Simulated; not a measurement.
# Squeezing and shearing wurtzite SiC, size series (252 atoms), part 3 of 3

How stiff is wurtzite SiC, size series (252 atoms), and how do its levels respond to strain?

Kohn-Sham DFT, PBE, PAW (set soft_2), plane waves.

The cell: 126 Si and 126 C. Sampling is at Γ alone.

So far. Step 10 (Stretched by 1 % along x): The relaxation converged after 2 steps, 0.0156 eV below its start, with a largest force component of 0.047 eV/Å. Step 10 (Stretched by 1 % along x): Stretched by 1 % along x: the energy stands 0.412 eV above that of the reference, at a pressure of -2.09 GPa.

## 11. Compressed by 1 % along x

The relaxed cell is strained along x alone, which gives the stiffness along x and its coupling to y and z.

Contents of input.yaml:

```yaml
crystal:
  lattice:
    - [9.22701, 0.0, 0.0]
    - [-4.6135, 8.07153, 0.0]
    - [0.0, 0.0, 35.2928]
  atoms:
    [... the 252 atom lines of step 5 ...]
kpoints:
  mp_grid: { grid: [1, 1, 1] }
hamiltonian:
  xc: pbe
scf:
  occupations: { method: gaussian, width: 0.025 }
output:
  forces: true
  eigenvalues: true
  stress: true
relax:
  f_tol: 0.05
  max_steps: 70
```

Command:

```
$ dft run input.yaml --threads 8 --pin off --max-ram 15872MiB --backend cpu --events-out ev --progress --plain --runs-dir out
```

Numbers of over 12 decimals in the logs are rounded to 6 here.

Output:

```text
[...]
Crystal: 252 atoms, lattice volume = 2628.470 Å³
Basis set: ecut = 420 eV, 51425 PW (Γ), exchange–correlation on 128×128×480 points (8 copies of the dense FFT grid, shifted against one another)
Bands: 756, of which v1, the nominal top of the filled ones, is band 504 counted from 1 (503 counted from 0)
Symmetry: 252 space group operations
[...]
k-points: 1
[...]
SCF iter   1: F=—  HF=-111748.681091 eV  |F-HF|=—  |Δ(HF+E_count)|=         —  Δρ=5.77e-3  dr2=6.55e-1  ethr=1.77e-3  ⟨swp⟩=6.0  Hψ=3471  notcnv=0  defer=101
[...]
SCF iter   6: F=-111748.562187 eV  HF=-111748.562187 eV  |F-HF|=7.58e-8  |Δ(HF+E_count)|=   2.70e-6  Δρ=1.62e-6  dr2=6.30e-8  ethr=2.43e-10  ⟨swp⟩=12.0  Hψ=3363  notcnv=0
SCF 1 converged in 6 iterations: F = -111748.562187 eV  dr2 = 6.30e-8
[...]
relax step   1: F+E_penalty+E_count = -111748.56218689 eV  Δ(F+E_penalty+E_count) = +0.000e0 eV  max|allowed force component| = 8.616e-2 eV/Å  Δτ_max = 0.0000 Å  (6 SCF iters, dr2 threshold 6.25e-5 eV, accepted)
[...]
relax step   2: F+E_penalty+E_count = -111748.58056774 eV  Δ(F+E_penalty+E_count) = -1.838e-2 eV  max|allowed force component| = 5.293e-2 eV/Å  Δτ_max = 0.0022 Å  (6 SCF iters, accepted)
[...]
relax step   3: F+E_penalty+E_count = -111748.59266940 eV  Δ(F+E_penalty+E_count) = -1.210e-2 eV  max|allowed force component| = 1.252e-3 eV/Å  Δτ_max = 0.0022 Å  (6 SCF iters, accepted)
SCF converged after 6 iterations
Free energy (F): -111748.592669 eV
[...]
Internal energy: -111748.592669 eV  (E = F + TS)
E sigma→0 (E₀):  -111748.592669 eV
Fermi energy:    10.760541 eV
[...]
--- Forces (eV/Å), atoms counted from 1 ---
  atom   1  Si    -0.00000000    -0.00125180    -0.00080310
  atom   2  C      0.00000000     0.00063861     0.00080339
  atom   3  Si     0.00000000     0.00125180    -0.00080310
  atom   4  C     -0.00000000    -0.00063861     0.00080339
  atom   5  Si    -0.00000000    -0.00125180    -0.00080310
  atom   6  C      0.00000000     0.00063861     0.00080339
  atom   7  Si     0.00000000     0.00125180    -0.00080310
  atom   8  C     -0.00000000    -0.00063861     0.00080339
  atom   9  Si    -0.00000000    -0.00125180    -0.00080310
  atom  10  C      0.00000000     0.00063861     0.00080339
  atom  11  Si     0.00000000     0.00125180    -0.00080310
  atom  12  C     -0.00000000    -0.00063861     0.00080339
  atom  13  Si    -0.00000000    -0.00125180    -0.00080310
  atom  14  C      0.00000000     0.00063861     0.00080339
[...]
atom 251  Si     0.00000000     0.00125180    -0.00080310
  atom 252  C     -0.00000000    -0.00063861     0.00080339
  max |Σ_I F_I| component: 3.61e-5 eV/Å
--- Stress (GPa, compression-positive) ---
        5.085882      -0.000001      -0.000000
       -0.000001       1.063184      -0.000000
        0.000000       0.000000       0.506572
  P = ⅓ Tr σ = 2.2185 GPa (22.185 kbar)
--- Band table (eV) ---
[...]
--- Relaxed structure (3 steps of the walk, 3 accepted, 0 SCFs on fresh bases) ---
  F+E_penalty+E_count = -111748.59266940 eV   max|allowed force component| = 1.252e-3 eV/Å
  atoms:
    - { symbol: Si, position: [2.609653022580446e-5, 5.21930604515694e-5, 0.000203892] }
    - { symbol: C, position: [0.110849, 0.221697, 0.017653] }
    - { symbol: Si, position: [0.111085, 0.222170, 0.071632] }
    - { symbol: C, position: [0.000262437, 0.000524874, 0.089082] }
[...]
- { symbol: C, position: [0.666929, 0.667192, 0.946225] }
```

Elapsed: 1.9 min, on 8 threads of Arm Neoverse V1, shared host; peak memory 4.7 GiB; 15 min of CPU time.

The relaxation converged after 3 steps, 0.0305 eV below its start, with a largest force component of 0.0013 eV/Å.

Compressed by 1 % along x: the energy stands 0.414 eV above that of the reference, at a pressure of 2.22 GPa.

## 12. Sheared by 2 % in xy

A shear of the relaxed cell gives the modulus that volume changes can't reach.

Edit input.yaml of step 11 so:

```diff
@@ -2,4 +2,4 @@
   lattice:
-    - [9.22701, 0.0, 0.0]
-    - [-4.6135, 8.07153, 0.0]
+    - [9.32021, 0.0932, 0.0]
+    - [-4.57938, 8.02493, 0.0]
     - [0.0, 0.0, 35.2928]
```

Output:

```text
[...]
Crystal: 252 atoms, lattice volume = 2654.754 Å³
Basis set: ecut = 420 eV, 51907 PW (Γ), exchange–correlation on 128×128×480 points (8 copies of the dense FFT grid, shifted against one another)
Bands: 756, of which v1, the nominal top of the filled ones, is band 504 counted from 1 (503 counted from 0)
Symmetry: 126 space group operations
[...]
k-points: 1
[...]
SCF iter   1: F=—  HF=-111748.379906 eV  |F-HF|=—  |Δ(HF+E_count)|=         —  Δρ=5.71e-3  dr2=6.44e-1  ethr=1.77e-3  ⟨swp⟩=6.0  Hψ=3455  notcnv=0  defer=99
[...]
SCF iter   5: F=—  HF=-111748.266938 eV  |F-HF|=—  |Δ(HF+E_count)|=   1.39e-4  Δρ=1.05e-5  dr2=2.53e-6  ethr=1.40e-8  ⟨swp⟩=2.0  Hψ=1014  notcnv=0  defer=206
SCF iter   6: F=-111748.266941 eV  HF=-111748.266941 eV  |F-HF|=7.23e-8  |Δ(HF+E_count)|=   2.83e-6  Δρ=1.57e-6  dr2=5.95e-8  ethr=2.51e-10  ⟨swp⟩=13.0  Hψ=4104  notcnv=0
SCF 1 converged in 6 iterations: F = -111748.266941 eV  dr2 = 5.95e-8
[...]
relax step   1: F+E_penalty+E_count = -111748.26694075 eV  Δ(F+E_penalty+E_count) = +0.000e0 eV  max|allowed force component| = 1.638e-1 eV/Å  Δτ_max = 0.0000 Å  (6 SCF iters, dr2 threshold 6.25e-5 eV, accepted)
[...]
relax step   2: F+E_penalty+E_count = -111748.32296716 eV  Δ(F+E_penalty+E_count) = -5.603e-2 eV  max|allowed force component| = 1.001e-1 eV/Å  Δτ_max = 0.0042 Å  (6 SCF iters, accepted)
[...]
relax step   3: F+E_penalty+E_count = -111748.35782920 eV  Δ(F+E_penalty+E_count) = -3.486e-2 eV  max|allowed force component| = 1.185e-2 eV/Å  Δτ_max = 0.0036 Å  (6 SCF iters, accepted)
SCF converged after 6 iterations
Free energy (F): -111748.357829 eV
[...]
Internal energy: -111748.357829 eV  (E = F + TS)
E sigma→0 (E₀):  -111748.357829 eV
Fermi energy:    10.671324 eV
[...]
Σ components = -111748.357829   (vs F -111748.357829, Δ=0.00e0)
--- Forces (eV/Å), atoms counted from 1 ---
  atom   1  Si     0.01184757     0.00084130    -0.00041944
  atom   2  C     -0.00313374    -0.00037496     0.00041946
  atom   3  Si    -0.01184757    -0.00084130    -0.00041944
  atom   4  C      0.00313374     0.00037496     0.00041946
[...]
atom 252  C      0.00313374     0.00037496     0.00041946
  max |Σ_I F_I| component: 3.15e-6 eV/Å
--- Stress (GPa, compression-positive) ---
       -0.022111      -3.902846       0.000000
       -3.902846       0.112813       0.000000
       -0.000000      -0.000000      -0.019309
  P = ⅓ Tr σ = 0.0238 GPa (0.238 kbar)
--- Band table (eV) ---
[...]
--- Relaxed structure (3 steps of the walk, 3 accepted, 0 SCFs on fresh bases) ---
  F+E_penalty+E_count = -111748.35782920 eV   max|allowed force component| = 1.185e-2 eV/Å
  atoms:
    - { symbol: Si, position: [-0.000171614, -4.056577961153943e-6, 0.000235368] }
    - { symbol: C, position: [0.111927, 0.222187, 0.017622] }
    - { symbol: Si, position: [0.111283, 0.222226, 0.071664] }
    - { symbol: C, position: [-0.000815429, 3.570573622564913e-5, 0.089050] }
[...]
- { symbol: C, position: [0.665851, 0.666702, 0.946193] }
```

The job ended after 2 min (8 threads; peak memory 4.7 GiB; 15 min of CPU time).

The relaxation converged after 3 steps, 0.0909 eV below its start, with a largest force component of 0.012 eV/Å.

Sheared by 2 % in xy: the energy stands 0.649 eV above that of the reference, at a pressure of 0.0238 GPa.

## 13. Pressure against volume

Atoms are relaxed at each volume, in the scaled cell.

```
volume change (%)  volume (Å³/atom)  energy change (meV/atom)  pressure (GPa)  largest move on relaxing (Å)  bonds  gap (eV)
              -10             9.482                     82.84           27.40                          0.00    504                2.12
               -6             9.904                     27.80           14.82                          0.00    504                2.20
               -3            10.220                      6.59            6.86                          0.00    504                2.26
               +0            10.536                      0.00            0.00                             -    504                2.32
               +3            10.852                      5.95           -5.92                          0.00    504                2.37
               +6            11.168                     22.85          -11.01                          0.00    504                2.42
```

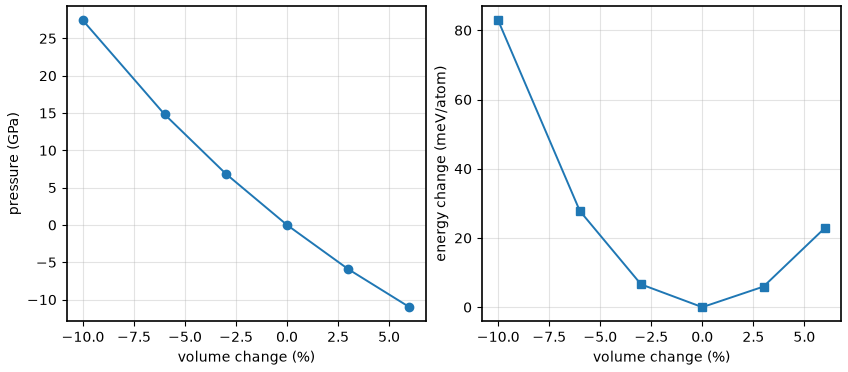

Pressure and energy against volume.

## 14. Uniaxial strain and shear

Stress (GPa, compression positive) less that of the relaxed cell, atoms relaxed:

| strain | xx | yy | zz | xy | energy change (meV/atom) |
| --- | --- | --- | --- | --- | --- |
| stretched by 1 % along x | -4.998 | -0.879 | -0.394 | 0.000 | 1.63 |
| compressed by 1 % along x | 5.086 | 1.064 | 0.503 | 0.000 | 1.64 |
| sheared by 2 % in xy | -0.022 | 0.113 | -0.023 | -3.903 | 2.57 |

## 15. Findings

The bulk modulus, from the slope of pressure against ln V over the three points nearest the relaxed volume, is 213 GPa; a quadratic over all points gives a pressure derivative of about 4.1. The gap goes from 2.12 eV at the smallest volume to 2.42 eV at the largest, +1.9 eV per unit of ln V by a straight line, on the run's k-points. In the Cartesian axes of the cell, finite differences give C11 = 504, C12 = 97.1, C13 = 44.9 and C66 = 195 GPa (the shear of 2 % is the engineering strain, εxy = 0.01).

Caveats: Strains are finite and relaxations stop at the force tolerance of the input, which can leave moduli too stiff; they are those of a static cell at zero temperature. Volumes are changed with the cell's shape held, so in an anisotropic solid the modulus lies over the one under free hydrostatic load. The program notes that the SCF threshold of the relaxations is loose for the stress.

The DFT runs together took 18 min of wall time.

[Logs are printed without paths, hosts, clocks, repeated set-up lines and the standing remarks that a program may print on its own settings, such as how far it seeks lower states.]

[Hosts, paths, dates, database ids (printed as entryN), source tags and the programs' standing remarks are cut or masked in the printed files.]
